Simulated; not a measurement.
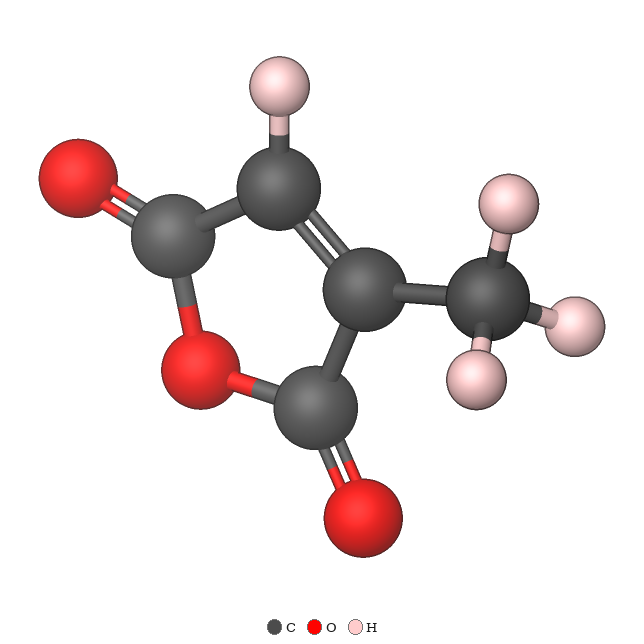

(Drawn from a calculation with the program.)

Ball-and-stick drawing of a structure. Double and triple bonds are drawn as two and three sticks.

Identify the structure.

The molecule is C₅H₄O₃. Its SMILES string is `CC1=CC(=O)OC1=O`. Independent rings (smallest set): 1 of 5 members. Among its groups: alkene. The point group is Cs. Coordination: 1 C tetrahedral; 4 C trigonal planar; 1 O bent.

The PBE0-D4/def2-TZVP relaxation behind this (12 atoms in its input) took 16 s of wall time on one NVIDIA H100 GPU, with 2 threads of AMD EPYC 7R13. The host and GPU were shared, so the time is rough. The program was a development build.
